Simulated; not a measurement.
# Te on Mg(0001), fcc start, 2x2 cell: photoemission fingerprints, part 2 of 4

What would XPS and UPS show for Te on Mg(0001), fcc start, 2x2 cell?

DFT, PBE, plane-wave PAW, default files, scalar-relativistic (the session's first sound run).

So far, work function, upper face (eV): step 2 (the clean face) 3.76.

## Step 3: Relaxing the atoms

System of this step: Mg16Te. The cell holds 17 atoms: 1 Te and 16 Mg. Cell: a = 6.380 Å, b = 6.380 Å, c = 24.535 Å, α = 90.0°, β = 90.0°, γ = 60.0°. It derives from Mg. How the cell was made: adsorbate; added: Te; site: fcc; coverage 0.25 monolayer; cell: 2x2; on one face. Regions: ad, 1 atom (1 Te); L1, 4 atoms (4 Mg); L2, 4 atoms (4 Mg); L3, 4 atoms (4 Mg); rest, 4 atoms (4 Mg). Vacuum lies along c.

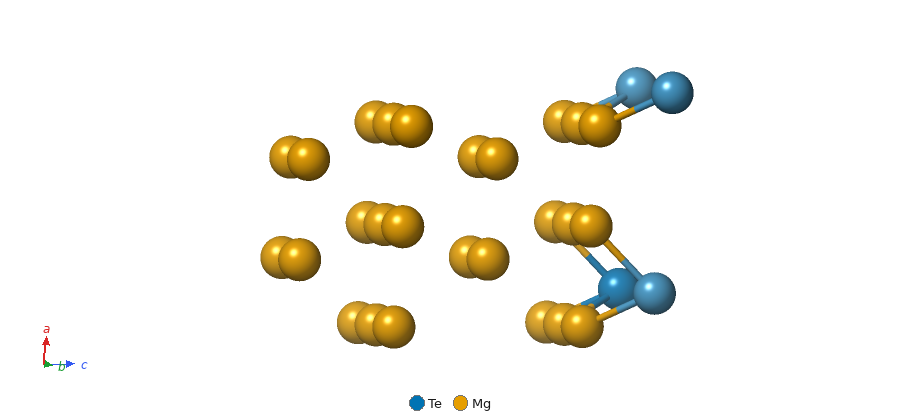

The cell of this step (tellurium blue, magnesium orange). Some periodic images of atoms are drawn too.

Levels and vacuum steps follow bond lengths, so the atoms are relaxed first. 8 atoms are held to stand for the bulk. A dipole correction cancels the field between unlike faces.

The input, input.yaml:

```yaml
crystal:
  lattice:
    - [6.38, 0.0, 0.0]
    - [3.19, 5.5252420761, 0.0]
    - [0.0, 0.0, 24.535]
  atoms:
    - { symbol: Te, position: [0.167246008, 0.166666667, 0.694314245] }
    - { symbol: Mg, position: [0.0, 0.0, 0.622987569] }
    - { symbol: Mg, position: [0.5, 0.0, 0.622987569] }
    - { symbol: Mg, position: [0.0, 0.5, 0.622987569] }
    - { symbol: Mg, position: [0.5, 0.5, 0.622987569] }
    - { symbol: Mg, position: [0.833333333, 0.333333333, 0.517220298] }
    - { symbol: Mg, position: [0.333333333, 0.333333333, 0.517220298] }
    - { symbol: Mg, position: [0.833333333, 0.833333333, 0.517220298] }
    - { symbol: Mg, position: [0.333333333, 0.833333333, 0.517220298] }
    - { symbol: Mg, position: [0.0, 0.0, 0.411453026] }
    - { symbol: Mg, position: [0.5, 0.0, 0.411453026] }
    - { symbol: Mg, position: [0.0, 0.5, 0.411453026] }
    - { symbol: Mg, position: [0.5, 0.5, 0.411453026] }
    - { symbol: Mg, position: [0.833333333, 0.333333333, 0.305685755] }
    - { symbol: Mg, position: [0.333333333, 0.333333333, 0.305685755] }
    - { symbol: Mg, position: [0.833333333, 0.833333333, 0.305685755] }
    - { symbol: Mg, position: [0.333333333, 0.833333333, 0.305685755] }
kpoints:
  mp_grid: { grid: [6, 6, 1] }
scf:
  occupations: { method: fermi_dirac, width: 0.05 }
  n_extra_bands: 14
hamiltonian:
  xc: pbe
  pseudopotentials: { kind: paw }
output:
  forces: true
  write_potential: true
  volumetric_format: []
efield:
  axis: 3
  dipole_correction: true
relax:
  f_tol: 0.03
  max_steps: 45
  constraints: [{ sites: [9, 10, 11, 12, 13, 14, 15, 16] }]
```

Command:

```bash
dft run input.yaml --threads 8 --pin off --max-ram 20480MiB --backend cpu --events-out ev --progress --plain --runs-dir out
```

Numbers of over 12 decimals in the logs are rounded to 6 here.

Output:

```text
[...]
Crystal: 17 atoms, lattice volume = 864.884 Å³
Basis set: ecut = 420 eV, 16929 PW (Γ), exchange–correlation on 90×90×360 points (8 copies of the dense FFT grid, shifted against one another)
Bands: 102, of which v1, the nominal top of the filled ones, is band 88 counted from 1 (87 counted from 0)
Symmetry: 1 space group operations
[...]
k-points: 20 of 36 (time reversal used)
[...]
SCF iter   1: F=—  HF=-37759.150955 eV  |F-HF|=—  |Δ(HF+E_count)|=         —  Δρ=9.43e-4  dr2=4.77e-2  ethr=1.77e-3  p=-0.091 e·Å  D=-1.90e-2 V/Å  ΔV_dip=0.47 eV  dr2_dipole=5.13e-3  V_vac-E_F(+/−)=4.30/3.83 eV  ⟨swp⟩=13.4  Hψ=10564  notcnv=0  defer=15
[...]
SCF iter   6: F=-37759.146992 eV  HF=-37759.146992 eV  |F-HF|=2.19e-7  |Δ(HF+E_count)|=   1.50e-6  Δρ=5.01e-6  dr2=8.29e-7  ethr=4.90e-9  p=-0.114 e·Å  D=-2.39e-2 V/Å  ΔV_dip=0.59 eV  dr2_dipole=1.54e-8  V_vac-E_F(+/−)=4.33/3.74 eV  ⟨swp⟩=9.9  Hψ=14676  notcnv=0
SCF 1 converged in 6 iterations: F = -37759.146992 eV  dr2 = 8.29e-7
[...]
relax step   1: F+E_penalty+E_count = -37759.14699216 eV  Δ(F+E_penalty+E_count) = +0.000e0 eV  max|allowed force component| = 3.323e0 eV/Å  Δτ_max = 0.0000 Å  (6 SCF iters, dr2 threshold 2.25e-5 eV, accepted)
[...]
SCF iter   5: F=-37759.664581 eV  HF=-37759.664591 eV  |F-HF|=1.04e-5  |Δ(HF+E_count)|=   2.56e-6  Δρ=3.96e-5  dr2=3.56e-5  ethr=5.68e-8  p=-0.167 e·Å  D=-3.49e-2 V/Å  ΔV_dip=0.86 eV  dr2_dipole=1.02e-8  V_vac-E_F(+/−)=4.60/3.74 eV  ⟨swp⟩=11.0  Hψ=17466  notcnv=0
SCF 2 converged in 5 iterations: F = -37759.664581 eV  dr2 = 3.56e-5
relax step   2: F+E_penalty+E_count = -37759.66458081 eV  Δ(F+E_penalty+E_count) = -5.176e-1 eV  max|allowed force component| = 3.894e-1 eV/Å  Δτ_max = 0.1948 Å  (5 SCF iters, dr2 threshold 1.00e-4 eV, accepted)
SCF iter   1: F=—  HF=-37759.694285 eV  |F-HF|=—  |Δ(HF+E_count)|=         —  Δρ=1.91e-3  dr2=7.71e-2  ethr=6.88e-4  p=-0.167 e·Å  D=-3.49e-2 V/Å  ΔV_dip=0.86 eV  dr2_dipole=1.99e-3  V_vac-E_F(+/−)=4.59/3.73 eV  ⟨swp⟩=5.3  Hψ=4615  notcnv=0  defer=48
[...]
SCF iter   6: F=-37759.684958 eV  HF=-37759.684961 eV  |F-HF|=3.18e-6  |Δ(HF+E_count)|=   2.94e-6  Δρ=9.40e-6  dr2=3.56e-6  ethr=5.39e-9  p=-0.191 e·Å  D=-4.00e-2 V/Å  ΔV_dip=0.98 eV  dr2_dipole=9.28e-7  V_vac-E_F(+/−)=4.71/3.73 eV  ⟨swp⟩=11.8  Hψ=17379  notcnv=0
SCF 3 converged in 6 iterations: F = -37759.684958 eV  dr2 = 3.56e-6
relax step   3: F+E_penalty+E_count = -37759.68495785 eV  Δ(F+E_penalty+E_count) = -2.038e-2 eV  max|allowed force component| = 3.118e-1 eV/Å  Δτ_max = 0.2000 Å  (6 SCF iters, dr2 threshold 9.48e-6 eV, accepted)
[...]
relax step   4: F+E_penalty+E_count = -37759.69476761 eV  Δ(F+E_penalty+E_count) = -9.810e-3 eV  max|allowed force component| = 3.623e-2 eV/Å  Δτ_max = 0.0565 Å  (5 SCF iters, dr2 threshold 6.08e-6 eV, accepted)
SCF iter   1: F=—  HF=-37759.695563 eV  |F-HF|=—  |Δ(HF+E_count)|=         —  Δρ=1.36e-4  dr2=2.41e-4  ethr=8.29e-6  p=-0.183 e·Å  D=-3.83e-2 V/Å  ΔV_dip=0.94 eV  dr2_dipole=7.48e-7  V_vac-E_F(+/−)=4.67/3.74 eV  ⟨swp⟩=3.5  Hψ=3675  notcnv=0  defer=39
[...]
SCF iter   6: F=-37759.695465 eV  HF=-37759.695465 eV  |F-HF|=2.06e-9  |Δ(HF+E_count)|=   4.80e-8  Δρ=1.20e-6  dr2=3.79e-8  ethr=5.68e-11  p=-0.183 e·Å  D=-3.83e-2 V/Å  ΔV_dip=0.94 eV  dr2_dipole=2.86e-10  V_vac-E_F(+/−)=4.67/3.74 eV  ⟨swp⟩=10.9  Hψ=12636  notcnv=0
SCF 5 converged in 6 iterations: F = -37759.695465 eV  dr2 = 3.79e-8
relax step   5: F+E_penalty+E_count = -37759.69546522 eV  Δ(F+E_penalty+E_count) = -6.976e-4 eV  max|allowed force component| = 3.252e-3 eV/Å  Δτ_max = 0.0297 Å  (6 SCF iters, accepted)
NSCF: frozen V_eff on 20 k-points
[...]
SCF converged after 6 iterations
Free energy (F): -37759.695465 eV
[...]
Internal energy: -37759.626009 eV  (E = F + TS)
E sigma→0 (E₀):  -37759.660737 eV
Entropy (-TS):   -0.069456 eV (-4.086 meV/atom)
Fermi energy:    0.508782 eV
Dipole field:    D = -0.038311 V/Å  (p = -0.183114 e·Å, saw-weighted, corrected)
Work function:   Φ+ = 4.6751 eV   Φ− = 3.7350 eV
[...]
--- Forces (eV/Å), atoms counted from 1 ---
  atom   1  Te    -0.00014403    -0.00000208    -0.00231038
  atom   2  Mg     0.00281723     0.00161854     0.00095538
  atom   3  Mg    -0.00282240     0.00164178     0.00105612
  atom   4  Mg     0.00001749    -0.00325158     0.00100801
  atom   5  Mg    -0.00001781    -0.00000591     0.00319312
  atom   6  Mg     0.00125710    -0.00072597    -0.00174697
  atom   7  Mg    -0.00120332    -0.00069710    -0.00175928
  atom   8  Mg    -0.00000887    -0.00000061     0.00114496
  atom   9  Mg     0.00000188     0.00142331    -0.00175293
  atom  10  Mg     0.00570973     0.00329498     0.02486281
  atom  11  Mg    -0.00565828     0.00326800     0.02480855
  atom  12  Mg     0.00000236    -0.00656298     0.02483522
  atom  13  Mg     0.00004681     0.00000001     0.09328425
  atom  14  Mg     0.01713959    -0.00990318    -0.03578528
  atom  15  Mg    -0.01713505    -0.00988560    -0.03578762
  atom  16  Mg     0.00000996     0.00000013    -0.06016891
  atom  17  Mg    -0.00001295     0.01978861    -0.03578632
  max |Σ_I F_I| component: 5.07e-5 eV/Å
--- Band table (eV; the first three rows and the last of 20) ---
  k-point 0: bands = [... 84 lower, -0.6568, -0.6034, -0.4851, -0.3033, -0.3032, 0.0592, 0.7146, 0.7147, ... 10 higher]
  k-point 1: bands = [... 84 lower, -0.4236, -0.4022, -0.1537, 0.0496, 0.2360, 0.3524, 0.7081, 0.8378, ... 10 higher]
  k-point 2: bands = [... 84 lower, -0.2577, -0.0439, 0.3537, 0.5000, 0.6606, 0.8871, 1.5265, 1.5888, ... 10 higher]
  k-point 19: bands = [... 84 lower, -0.4220, -0.1022, 0.1096, 0.9000, 1.1863, 1.3650, 1.8017, 2.0997, ... 10 higher]
--- Relaxed structure (5 steps of the walk, 5 accepted, 0 SCFs on fresh bases) ---
  F+E_penalty+E_count = -37759.69546522 eV   max|allowed force component| = 3.252e-3 eV/Å
  atoms:
    - { symbol: Te, position: [0.166741, 0.166667, 0.708174] }
    - { symbol: Mg, position: [-0.00367585, -0.00369585, 0.624062] }
    - { symbol: Mg, position: [0.507435, -0.00370791, 0.624050] }
    - { symbol: Mg, position: [-0.00368175, 0.507403, 0.624056] }
    - { symbol: Mg, position: [0.500016, 0.500000, 0.619278] }
    - { symbol: Mg, position: [0.835452, 0.332278, 0.516595] }
    - { symbol: Mg, position: [0.332284, 0.332277, 0.516594] }
    - { symbol: Mg, position: [0.833347, 0.833333, 0.517879] }
    - { symbol: Mg, position: [0.332285, 0.835445, 0.516595] }
    - { symbol: Mg, position: [0.0, 0.0, 0.411453] }
    - { symbol: Mg, position: [0.5, 0.0, 0.411453] }
    - { symbol: Mg, position: [2.7755575615628914e-17, 0.500000, 0.411453] }
    - { symbol: Mg, position: [0.500000, 0.500000, 0.411453] }
    - { symbol: Mg, position: [0.833333, 0.333333, 0.305685755] }
    - { symbol: Mg, position: [0.333333, 0.333333, 0.305685755] }
    - { symbol: Mg, position: [0.833333, 0.833333333, 0.305685755] }
    - { symbol: Mg, position: [0.333333, 0.833333333, 0.305685755] }
```

Elapsed: 35 s, on 8 threads of AMD EPYC 9B45 (Zen 5), shared host; peak memory 3.7 GiB.

Relaxation path:

```tsv
step	energy less that of the first step (eV)	largest force component (eV/Å)
1	0.0000	3.3232
2	-0.5176	0.3894
3	-0.5380	0.3118
4	-0.5478	0.0362
5	-0.5485	0.0033
```

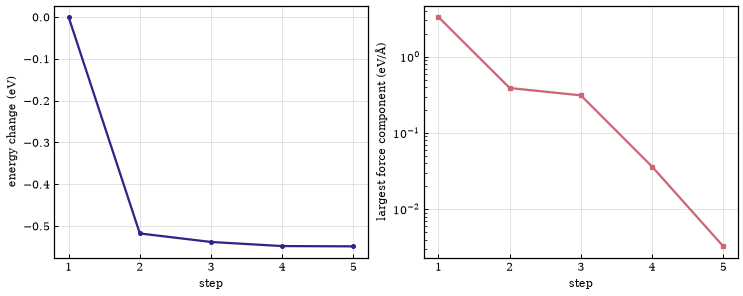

Energy and largest force along the relaxation.

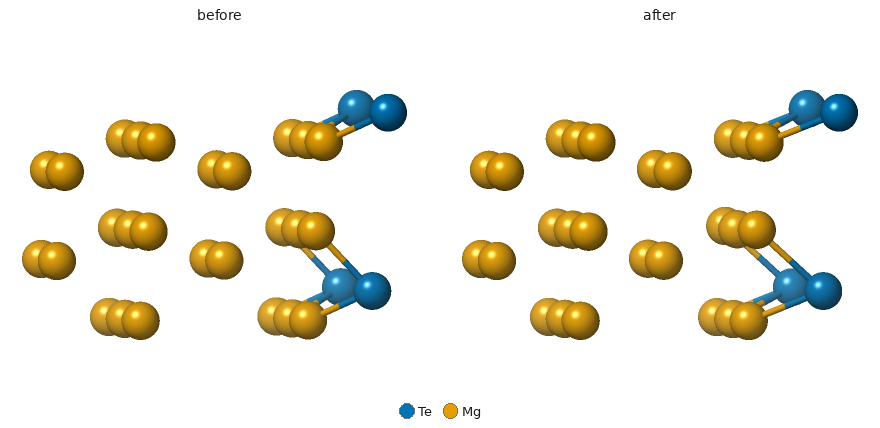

The structure before and after the relaxation, drawn at the same scale.

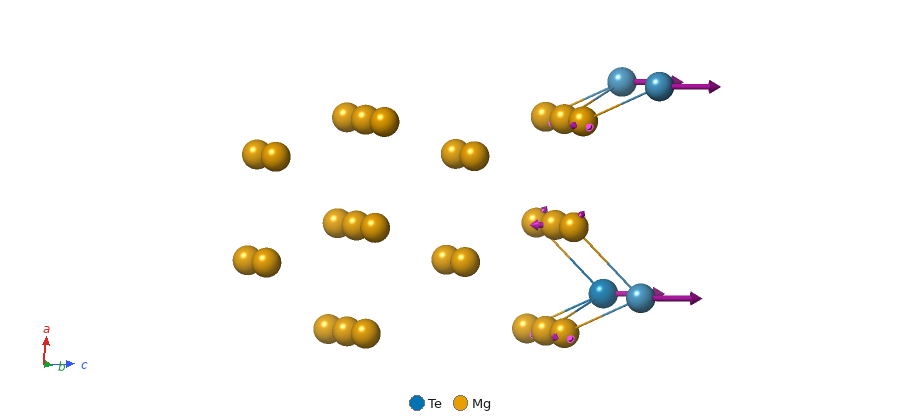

Displacements in the relaxation, exaggerated; the longest in the cell stands for 0.34 Å. Some periodic images of atoms are drawn too.

The atoms that moved most (Å):

```tsv
atom	dx	dy	dz	length
Te1	-0.003	0.000	0.340	0.340
Mg5	0.000	0.000	-0.091	0.091
Mg3	0.036	-0.020	0.026	0.049
Mg4	0.000	0.041	0.026	0.049
Mg2	-0.035	-0.020	0.026	0.049
Mg6	0.010	-0.006	-0.015	0.019
Mg9	0.000	0.012	-0.015	0.019
Mg7	-0.010	-0.006	-0.015	0.019
```

Numbers from this step:

```
free energy               : -37759.6955 eV
energy at zero smearing   : -37759.6607 eV
smearing term TS          : 0.06946 eV
Fermi energy              : 0.5088 eV
symmetry operations       : 1
work function, upper face : 4.675 eV
work function, lower face : 3.735 eV
```

The relaxation ends 32 meV an atom lower, with a largest force component of 0.0033 eV/Å on the free atoms. For the work function, upper face, step 2 gave 3.76 eV; this run, with 17 atoms, gives 4.67 eV (+24 %).

(Continued in part 3 of 4.)

[Logs are printed without paths, hosts, clocks, repeated set-up lines and the standing remarks that a program may print on its own settings, such as how far it seeks lower states.]

[Hosts, paths, dates, database ids (printed as entryN), source tags and the programs' standing remarks are cut or masked in the printed files.]

[Maps of the electrostatic potential energy from the program leave out the sawtooth potential of an applied field or a dipole correction, so their vacuum need not be flat; work functions include it.]
